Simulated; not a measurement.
## Phonon-limited resistivity of CdAg in the L11 ordering

Aim: how strongly do electrons couple to phonons in CdAg in the L11 ordering, and what resistivity does that give?

Main program and level: unnamed code; DFT PBEsol, scalar-relativistic, plane waves, PAW, in the first sound run; inputs show where later runs differ.

The structure was built from a prototype and need not be the compound's stable phase.

## 1. The starting structure

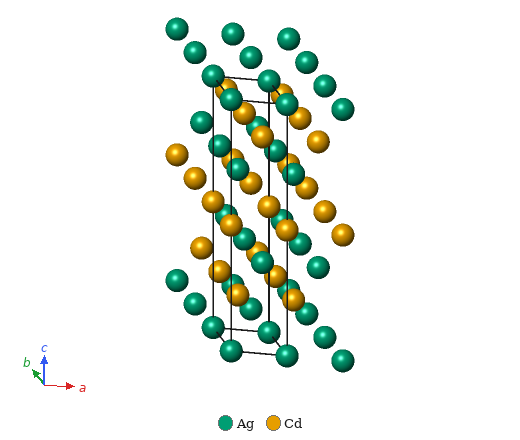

The cell as given, from a free direction (silver teal, cadmium orange). 2×3×1 cells are drawn. This picture shows the conventional cell, with its axes. Some periodic images of atoms are drawn too.

## 2. Relaxation

The structure is brought to rest under this functional.

Input file input.yaml:

```yaml
crystal:
  lattice:
    - [4.26227, 2.13114, 2.13114]
    - [2.13114, 4.26227, 2.13114]
    - [2.13114, 2.13114, 4.26227]
  atoms:
    - { symbol: Ag, position: [0.0, 0.0, 0.0] }
    - { symbol: Cd, position: [0.5, 0.5, 0.5] }
kpoints:
  mp_grid: { grid: [12, 12, 12] }
hamiltonian:
  xc: pbesol
scf:
  occupations: { method: gaussian, width: 0.1 }
output:
  forces: true
  stress: true
  eigenvalues: true
relax:
  adjacent_minimum: "off"
  f_tol: 0.005
  max_steps: 80
  cell: { stress_tol: 0.05 }
```

Started as:

```console
> dft run input.yaml --threads 4 --pin off --max-ram 8192MiB --backend cpu --events-out ev --progress --plain --runs-dir out
```

Numbers of over 12 decimals in the logs are rounded to 6 here.

Output:

```text
basis.fft_grid_basis auto: the FFT boxes are laid along the combinations [[1, 0, -1], [0, 1, -1], [0, 0, 1]] of the cell's own vectors, 3.014, 3.014 and 5.220 Å long. The dense box has 24×24×36 points. Along the cell's own vectors, as sized, it would have 36×36×36, 2.25 times as many. Of the 12 symmetry operations that the crystal satisfies within crystal.symmetry.tolerance (time reversal apart; of a slab, those that [...]
Engine: dft, aarch64-unknown-linux-gnu
Pseudopotentials: kind: paw
Pseudopotential: Ag, paw, valence charge 19, recommended cutoff 420 eV (normal), Ag.paw
Pseudopotential: Cd, paw, valence charge 20, recommended cutoff 420 eV (normal), Cd.paw
Functional definition: PBEsol
  exchange = pbesol_x
  correlation = pbesol_c
Crystal: 2 atoms, lattice volume = 38.716 Å³
Basis set: ecut = 420 eV, 707 PW (Γ), FFT grids on a1−a3, a2−a3, a3, exchange–correlation on 48×48×72 points (8 copies of the dense FFT grid, shifted against one another)
Bands: 24, of which v1, the nominal top of the filled ones, is band 20 counted from 1 (19 counted from 0)
Symmetry: 12 space group operations
Space group: R-3m (ITA 166), of the structure as read, at distance tolerance 3.4e-5 Å
k-points: 189 of 1728
Non-local potential: Ag, projectors of the file, l = 0: 3, l = 1: 2, l = 2: 2, l = 3: 1
Non-local potential: Cd, projectors of the file, l = 0: 3, l = 1: 2, l = 2: 2, l = 3: 1
PAW form: soft (Blöchl's): semilocal exchange-correlation on the pseudo side does not see the compensation charge
PAW frozen core: Ag, regenerated for the run's functional, and the local potential with it (the file was generated under x = pbe(κ = 0.804, μ = 0.219515), c = pbe(β = 0.066725))
PAW frozen core: Cd, regenerated for the run's functional, and the local potential with it (the file was generated under x = pbe(κ = 0.804, μ = 0.219515), c = pbe(β = 0.066725))
PAW one-centre angular grid: Ag, 590 points (default); XC on 64 Gauss nodes
PAW one-centre angular grid: Cd, 590 points (default); XC on 64 Gauss nodes
Initial density: superposition of atomic densities (neutral atoms: chi_scale 0, normalization atom), corrected by the library's trained network
Initial wavefunctions: pseudopotential atomic-orbital guess
Functional: x = pbesol(κ = 0.804, μ = 0.123457), c = pbesol(β = 0.046)
SCF iter   1: F=—  HF=-15706.375594 eV  |F-HF|=—  |Δ(HF+E_count)|=         —  Δρ=7.35e-3  dr2=1.84e-2  ethr=1.77e-3  ⟨swp⟩=5.3  Hψ=17159  notcnv=0
preconditioner: auto → Kerker (q_TF=auto, 2.732 Å⁻¹)  [metal: Δε(μ)=0.030 eV  Ē_g=12.507 eV  σ=0.100 eV  W_gap=0.17  n_scr=16 (ndim 8)  ℏωp=28.6 eV  f_vac=0.000  D(μ)=0.56/eV (n_scr^D=2)]
SCF iter   2: F=—  HF=-15706.370911 eV  |F-HF|=—  |Δ(HF+E_count)|=   4.68e-3  Δρ=2.05e-3  dr2=1.71e-3  ethr=4.73e-5  ⟨swp⟩=2.8  Hψ=8473  notcnv=0  defer=1
SCF iter   3: F=—  HF=-15706.370436 eV  |F-HF|=—  |Δ(HF+E_count)|=   4.75e-4  Δρ=8.04e-4  dr2=3.02e-4  ethr=4.38e-6  ⟨swp⟩=2.1  Hψ=5503  notcnv=0  defer=1
SCF iter   4: F=—  HF=-15706.370355 eV  |F-HF|=—  |Δ(HF+E_count)|=   8.01e-5  Δρ=1.86e-4  dr2=4.00e-5  ethr=7.74e-7  ⟨swp⟩=2.4  Hψ=6414  notcnv=0  defer=1
SCF iter   5: F=—  HF=-15706.370323 eV  |F-HF|=—  |Δ(HF+E_count)|=   3.21e-5  Δρ=8.50e-5  dr2=5.28e-6  ethr=1.02e-7  ⟨swp⟩=1.7  Hψ=4798  notcnv=0  defer=1
SCF iter   6: F=—  HF=-15706.370322 eV  |F-HF|=—  |Δ(HF+E_count)|=   1.45e-6  Δρ=2.73e-5  dr2=2.88e-7  ethr=1.35e-8  ⟨swp⟩=2.4  Hψ=7278  notcnv=0  defer=1
SCF iter   7: F=-15706.370322 eV  HF=-15706.370322 eV  |F-HF|=7.87e-9  |Δ(HF+E_count)|=   7.32e-8  Δρ=5.18e-6  dr2=1.27e-8  ethr=2.56e-10  ⟨swp⟩=5.6  Hψ=17468  notcnv=0
SCF 1 converged in 7 iterations: F = -15706.370322 eV  dr2 = 1.27e-8
  greatest PAW one-centre occupation: 1.001 electrons in one spin orbital (limit 2), on the Ag atom at site 0 (counted from 0), in its partial waves of l = 0
relax step   1: F+E_penalty+E_count = -15706.37032176 eV  Δ(F+E_penalty+E_count) = +0.000e0 eV  max|allowed force component| = 2.104e-28 eV/Å  Δτ_max = 0.0000 Å  P = -4.970 GPa  Ω = 38.716 Å³  (7 SCF iters, dr2 threshold 1.00e-7 eV, accepted)
Crystal: 2 atoms, lattice volume = 35.297 Å³
Basis set: ecut = 420 eV, 675 PW (Γ), FFT grids on a1−a3, a2−a3, a3, exchange–correlation on 48×48×72 points (8 copies of the dense FFT grid, shifted against one another)
Initial density: handed on by an earlier stage of this run
Initial wavefunctions: those handed on with the density
iter 1 solved again at ethr=1.09e-4 eV; its pass at ethr=3.10e-3 eV (dr2=4.25e-2 eV) is discarded
SCF iter   1: F=—  HF=-15706.422749 eV  |F-HF|=—  |Δ(HF+E_count)|=         —  Δρ=9.74e-3  dr2=4.27e-2  ethr=1.09e-4  ⟨swp⟩=1.0  Hψ=22410  notcnv=0
preconditioner: auto → Kerker (q_TF=auto, 2.774 Å⁻¹)  [metal: Δε(μ)=0.006 eV  Ē_g=13.198 eV  σ=0.100 eV  W_gap=0.03  n_scr=16 (ndim 8)  ℏωp=30.0 eV  f_vac=0.000  D(μ)=0.62/eV (n_scr^D=2)]
SCF iter   2: F=—  HF=-15706.412714 eV  |F-HF|=—  |Δ(HF+E_count)|=   1.00e-2  Δρ=3.62e-3  dr2=5.49e-3  ethr=1.09e-4  ⟨swp⟩=2.0  Hψ=5447  notcnv=0
SCF iter   3: F=—  HF=-15706.411340 eV  |F-HF|=—  |Δ(HF+E_count)|=   1.37e-3  Δρ=1.61e-3  dr2=8.57e-4  ethr=1.41e-5  ⟨swp⟩=1.3  Hψ=4986  notcnv=0
SCF iter   4: F=—  HF=-15706.411196 eV  |F-HF|=—  |Δ(HF+E_count)|=   1.44e-4  Δρ=3.26e-4  dr2=2.82e-5  ethr=2.20e-6  ⟨swp⟩=2.5  Hψ=7085  notcnv=0
SCF iter   5: F=—  HF=-15706.411168 eV  |F-HF|=—  |Δ(HF+E_count)|=   2.79e-5  Δρ=9.60e-5  dr2=4.97e-6  ethr=7.22e-8  ⟨swp⟩=2.6  Hψ=8291  notcnv=0
SCF iter   6: F=—  HF=-15706.411167 eV  |F-HF|=—  |Δ(HF+E_count)|=   8.11e-7  Δρ=4.00e-5  dr2=7.85e-7  ethr=1.27e-8  ⟨swp⟩=2.1  Hψ=6150  notcnv=0
SCF iter   7: F=-15706.411167 eV  HF=-15706.411167 eV  |F-HF|=2.81e-8  |Δ(HF+E_count)|=   1.64e-7  Δρ=1.12e-5  dr2=4.72e-8  ethr=5.13e-10  ⟨swp⟩=5.1  Hψ=17457  notcnv=0
SCF 2 converged in 7 iterations: F = -15706.411167 eV  dr2 = 4.72e-8
relax step   2: F+E_penalty+E_count = -15706.41116716 eV  Δ(F+E_penalty+E_count) = -4.085e-2 eV  max|allowed force component| = 3.029e-28 eV/Å  Δτ_max = 0.0000 Å  P = +2.974 GPa  Ω = 35.297 Å³  energy of the carried Pulay correction = +9.391e-4 eV  (7 SCF iters, dr2 threshold 2.00e-7 eV, accepted)
Crystal: 2 atoms, lattice volume = 36.487 Å³
Basis set: ecut = 420 eV, 693 PW (Γ), FFT grids on a1−a3, a2−a3, a3, exchange–correlation on 48×48×72 points (8 copies of the dense FFT grid, shifted against one another)
iter 1 solved again at ethr=1.47e-5 eV; its pass at ethr=3.10e-3 eV (dr2=5.74e-3 eV) is discarded
SCF iter   1: F=—  HF=-15706.421661 eV  |F-HF|=—  |Δ(HF+E_count)|=         —  Δρ=3.45e-3  dr2=5.87e-3  ethr=1.47e-5  ⟨swp⟩=1.0  Hψ=22245  notcnv=0
preconditioner: auto → Kerker (q_TF=auto, 2.759 Å⁻¹)  [metal: Δε(μ)=0.003 eV  Ē_g=13.041 eV  σ=0.100 eV  W_gap=0.02  n_scr=16 (ndim 8)  ℏωp=29.5 eV  f_vac=0.000  D(μ)=0.59/eV (n_scr^D=2)]
SCF iter   2: F=—  HF=-15706.420304 eV  |F-HF|=—  |Δ(HF+E_count)|=   1.36e-3  Δρ=1.34e-3  dr2=8.63e-4  ethr=1.47e-5  ⟨swp⟩=2.0  Hψ=5419  notcnv=0
SCF iter   3: F=—  HF=-15706.420083 eV  |F-HF|=—  |Δ(HF+E_count)|=   2.20e-4  Δρ=5.89e-4  dr2=1.42e-4  ethr=2.21e-6  ⟨swp⟩=1.1  Hψ=4765  notcnv=0
SCF iter   4: F=—  HF=-15706.420024 eV  |F-HF|=—  |Δ(HF+E_count)|=   5.94e-5  Δρ=1.30e-4  dr2=5.58e-6  ethr=3.65e-7  ⟨swp⟩=2.5  Hψ=6838  notcnv=0
SCF iter   5: F=—  HF=-15706.420023 eV  |F-HF|=—  |Δ(HF+E_count)|=   7.89e-7  Δρ=4.03e-5  dr2=1.10e-6  ethr=1.43e-8  ⟨swp⟩=2.6  Hψ=8272  notcnv=0
SCF iter   6: F=-15706.420023 eV  HF=-15706.420023 eV  |F-HF|=1.18e-7  |Δ(HF+E_count)|=   2.10e-7  Δρ=1.78e-5  dr2=1.57e-7  ethr=5.13e-10  ⟨swp⟩=2.8  Hψ=16113  notcnv=0
SCF 3 converged in 6 iterations: F = -15706.420023 eV  dr2 = 1.57e-7
relax step   3: F+E_penalty+E_count = -15706.42002271 eV  Δ(F+E_penalty+E_count) = -8.856e-3 eV  max|allowed force component| = 1.683e-28 eV/Å  Δτ_max = 0.0000 Å  P = -0.367 GPa  Ω = 36.487 Å³  energy of the carried Pulay correction = +6.040e-4 eV  (6 SCF iters, dr2 threshold 2.00e-7 eV, accepted)
[...]
relax step   4: F+E_penalty+E_count = -15706.42035466 eV  Δ(F+E_penalty+E_count) = -3.319e-4 eV  max|allowed force component| = 1.010e-28 eV/Å  Δτ_max = 0.0000 Å  P = -0.022 GPa  Ω = 36.356 Å³  energy of the carried Pulay correction = +6.407e-4 eV  (4 SCF iters, dr2 threshold 2.00e-7 eV, accepted)
[...]
relax step   5: F+E_penalty+E_count = -15706.42036635 eV  Δ(F+E_penalty+E_count) = -1.169e-5 eV  max|allowed force component| = 3.029e-28 eV/Å  Δτ_max = 0.0000 Å  P = +0.002 GPa  Ω = 36.348 Å³  energy of the carried Pulay correction = +6.430e-4 eV  (3 SCF iters, dr2 threshold 2.42e-8 eV, accepted)
Basis set: ecut = 420 eV, 687 PW (Γ), FFT grids on a1−a3, a2−a3, a3, exchange–correlation on 40×40×72 points (8 copies of the dense FFT grid, shifted against one another)
Initial wavefunctions: pseudopotential atomic-orbital guess (no wavefunctions were taken with the density)
iter 1 solved again at ethr=5.67e-9 eV; its pass at ethr=3.10e-3 eV (dr2=2.21e-6 eV) is discarded
SCF iter   1: F=—  HF=-15706.419640 eV  |F-HF|=—  |Δ(HF+E_count)|=         —  Δρ=1.61e-4  dr2=1.56e-6  ethr=5.67e-9  ⟨swp⟩=3.6  Hψ=29719  notcnv=0
SCF iter   2: F=—  HF=-15706.419637 eV  |F-HF|=—  |Δ(HF+E_count)|=   2.78e-6  Δρ=8.00e-5  dr2=4.22e-7  ethr=3.99e-9  ⟨swp⟩=2.9  Hψ=9483  notcnv=0
SCF iter   3: F=—  HF=-15706.419637 eV  |F-HF|=—  |Δ(HF+E_count)|=   2.17e-7  Δρ=1.93e-5  dr2=3.21e-8  ethr=1.08e-9  ⟨swp⟩=2.0  Hψ=8222  notcnv=0
SCF iter   4: F=—  HF=-15706.419637 eV  |F-HF|=—  |Δ(HF+E_count)|=   8.08e-9  Δρ=2.05e-6  dr2=6.78e-10  ethr=8.24e-11  ⟨swp⟩=2.2  Hψ=6990  notcnv=0
SCF iter   5: F=—  HF=-15706.419637 eV  |F-HF|=—  |Δ(HF+E_count)|=  2.87e-10  Δρ=7.84e-7  dr2=1.99e-10  ethr=1.74e-12  ⟨swp⟩=2.0  Hψ=7569  notcnv=0
SCF iter   6: F=-15706.419637 eV  HF=-15706.419637 eV  |F-HF|=5.46e-12  |Δ(HF+E_count)|=  1.64e-11  Δρ=1.90e-7  dr2=1.46e-11  ethr=1.00e-12  ⟨swp⟩=3.4  Hψ=20038  notcnv=0
SCF 6 converged in 6 iterations: F = -15706.419637 eV  dr2 = 1.46e-11
relax step   6: F+E_penalty+E_count = -15706.41963747 eV  Δ(F+E_penalty+E_count) = +7.289e-4 eV  max|allowed force component| = 6.732e-29 eV/Å  Δτ_max = 0.0000 Å  P = +0.009 GPa  Ω = 36.348 Å³  stress off target by 1.32e-2 GPa  SCF on the basis re-selected at this cell (its energy is not comparable with the rows above)  (6 SCF iters)
basis re-selected at this cell: Δ(F+E_penalty+E_count) = +7.289e-4 eV, ΔP = +0.007 GPa vs the last step (what re-selecting the basis moved, of the pressure what is left beyond the Pulay correction that the steps carried, after the strain that the cell walked since its last selection, with what the two solves' SCF thresholds leave and, on support functions, any second-order correction that the steps lacked; it is no measure of the basis error at this ecutwfc). The dense FFT grid was sized anew with the basis: this SCF ran on 20×20×36 points, the steps before it on 24×24×36, so part of this shift can come from that change (see relax.cell in the input reference). [rest of the remark cut]
SCF converged after 6 iterations
Free energy (F): -15706.419637 eV
Harris-Foulkes:  -15706.419637 eV  (|F-HF|=5.46e-12)
Internal energy: -15706.416469 eV  (E = F + TS)
E sigma→0 (E₀):  -15706.418053 eV
Entropy (-TS):   -0.003169 eV (-1.584 meV/atom)
Fermi energy:    16.939482 eV
--- Per-component energies (eV) ---
  E_band       = -595.255839
  E_kinetic    = 1032.341837
  E_local      = -4928.211719  (includes V_loc(G=0)·N_el)
  E_nonlocal   = 117.487868
  E_hartree    = 2293.893499
  E_xc         = -360.117588
  E_vxc        = -456.725564  (∫ρ·V_xc dr)
  E_paw        = -7846.638339  (= ΣΔE_a)
  E_vpaw       = -947.935763  (= ΣTr[D̂ρ^β])
  E_aug_tail   = 0.000311  (compensation charges beyond the density's cutoff)
  E_ewald      = -6015.837037
  E_core_change = 0.664699  (= ΣΔE_core)
  E_smearing   = -0.003169  (= −TS)
  E_closure    = 0.000000  (closes the sum)
  Σ components = -15706.419637   (vs F -15706.419637, Δ=0.00e0)
--- Forces (eV/Å), atoms counted from 1 ---
  atom   1  Ag     0.00000000     0.00000000     0.00000000
  atom   2  Cd     0.00000000     0.00000000     0.00000000
  max |Σ_I F_I| component: 1.68e-28 eV/Å
--- Stress (GPa, compression-positive) ---
        0.009043      -0.004195      -0.004195
       -0.004195       0.009043      -0.004195
       -0.004195      -0.004195       0.009043
  P = ⅓ Tr σ = 0.0090 GPa (0.090 kbar)
--- Band table (eV; the first three rows and the last of 189) ---
  k-point 0: bands = [... 16 lower, 12.1921, 12.9618, 12.9618, 15.3753, 18.5886, 30.3368, 31.5089, 31.6570]
  k-point 1: bands = [... 16 lower, 12.2729, 12.7345, 12.9355, 15.7529, 18.7159, 29.5765, 30.8167, 31.1484]
  k-point 2: bands = [... 16 lower, 12.3211, 12.5010, 12.8629, 16.5489, 19.1845, 26.8376, 30.0511, 30.0985]
  k-point 188: bands = [... 16 lower, 12.1200, 12.1200, 12.8475, 12.8475, 26.2553, 26.6608, 31.3602, 32.0756]
--- Relaxed structure (5 steps of the walk, 5 accepted, 1 SCFs on fresh bases) ---
  F+E_penalty+E_count = -15706.41963747 eV   max|allowed force component| = 6.732e-29 eV/Å   (the final SCF, on the basis selected at the relaxed cell)
  cell:  # Å, volume = 36.3484 Å³
    - [4.128598, 2.018855, 2.018855]
    - [2.018855, 4.128598, 2.018855]
    - [2.018855, 2.018855, 4.128598]
  atoms:
    - { symbol: Ag, position: [0, 0, 0] }
    - { symbol: Cd, position: [0.500000, 0.500000, 0.500000] }
```

Wall time 13 s (4 threads of Arm Neoverse V2, shared host); peak memory 0.45 GiB; 48 s of CPU time.

The steps of the relaxation:

```
step  energy less that of the first step (eV)  largest force component (eV/Å)  pressure (GPa)  volume (Å³)
   1                                   0.0000                          0.0000           -4.97        38.72
   2                                  -0.0408                          0.0000            2.97        35.30
   3                                  -0.0497                          0.0000           -0.37        36.49
   4                                  -0.0500                          0.0000           -0.02        36.36
   5                                  -0.0500                          0.0000            0.00        36.35
  6*                                  -0.0493                          0.0000            0.01        36.35
```

Relaxation steps marked * repeat the geometry before them on a plane-wave basis chosen anew for their cell, so energy and pressure can jump there.

Forces are held to the 12 operations that the run works with; a distortion that breaks them can't arise in this run.

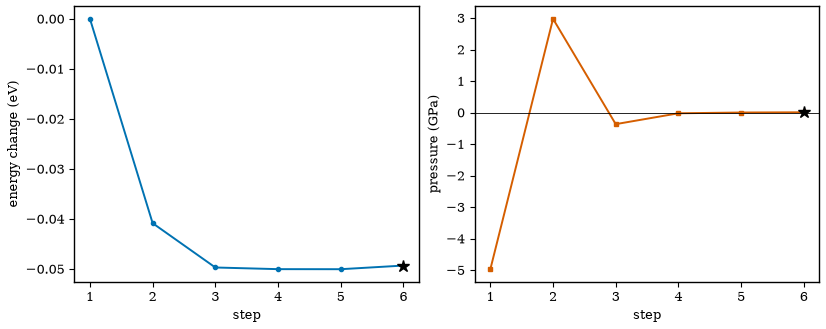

Energy and pressure along the relaxation. Stars mark steps on a basis chosen anew.

```
conventional cell, symmetrised  before   after  change
                         a (Å)   3.014   2.984  -1.0 %
                         b (Å)   3.014   2.984  -1.0 %
                         c (Å)  14.765  14.144  -4.2 %
              volume (Å³/atom)   19.36   18.17  -6.1 %
```

The relaxed structure:

```
Ag Cd
1.0
     4.12860    2.01886    2.01886
     2.01886    4.12860    2.01886
     2.01886    2.01886    4.12860
Ag Cd
1 1
Direct
  0.00000 0.00000 0.00000
  0.50000 0.50000 0.50000
```

This step gave:

```yaml
pressure: 0.009043 GPa
volume_per_atom: 18.17 Å³
metallic_on_mesh: yes
gap_on_the_k_mesh: 0 eV
```

The largest force is now zero by symmetry and the largest stress component 0.0090 GPa.

## 3. Tight relaxation

No force is left; the cell is relaxed once more with another smearing and tight thresholds.

input.yaml, the sections that differ from step 2:

```yaml
crystal:
  lattice:
    - [4.1285984688, 2.018855201, 2.018855201]
    - [2.018855201, 4.1285984688, 2.018855201]
    - [2.018855201, 2.018855201, 4.1285984688]
  atoms:
    - { symbol: Ag, position: [0.0, 0.0, 0.0] }
    - { symbol: Cd, position: [0.5, 0.5, 0.5] }
scf:
  occupations: { method: methfessel_paxton, width: 0.2 }
relax:
  adjacent_minimum: "off"
  f_tol: 0.001
  max_steps: 60
  cell: { stress_tol: 0.01 }
# kpoints, hamiltonian, output: as in step 2
```

Output:

```text
[the first part of the log is left out]
  E_xc         = -360.116846
  E_vxc        = -456.724565  (∫ρ·V_xc dr)
  E_paw        = -7846.640414  (= ΣΔE_a)
  E_vpaw       = -947.939032  (= ΣTr[D̂ρ^β])
  E_aug_tail   = 0.000311  (compensation charges beyond the density's cutoff)
  E_ewald      = -6015.704511
  E_core_change = 0.664699  (= ΣΔE_core)
  E_smearing   = -0.000422  (= −TS)
  E_closure    = -0.000000  (closes the sum)
  Σ components = -15706.418544   (vs F -15706.418544, Δ=0.00e0)
[...]
--- Stress (GPa, compression-positive) ---
        0.004663       0.000618       0.000618
        0.000618       0.004663       0.000618
        0.000618       0.000618       0.004663
  P = ⅓ Tr σ = 0.0047 GPa (0.047 kbar)
--- Band table (eV; the first three rows and the last of 189) ---
[...]
--- Relaxed structure (3 steps of the walk, 3 accepted, 1 SCFs on fresh bases) ---
[...]
cell:  # Å, volume = 36.3501 Å³
    - [4.127700, 2.017418, 2.017418]
    - [2.017418, 4.127700, 2.017418]
    - [2.017418, 2.017418, 4.127700]
  atoms:
    - { symbol: Ag, position: [0, 0, 0] }
    - { symbol: Cd, position: [0.500000, 0.500000, 0.500000] }
```

It took 7.6 s on 4 threads; peak memory 0.45 GiB.

Little changed from the start: no atom moved by 0.005 Å and no cell edge by 0.1 %.

Numbers from this step:

- pressure: 0.004663 GPa
- volume per atom: 18.18 Å³

The largest force is now zero by symmetry and the largest stress component 0.0047 GPa, small enough for phonons.

(Continued in part 2 of 5.)

[Logs are printed without paths, hosts, clocks, repeated set-up lines and the standing remarks that a program may print on its own settings, such as how far it seeks lower states.]

[Hosts, paths, dates, database ids (printed as entryN), source tags and the programs' standing remarks are cut or masked in the printed files.]
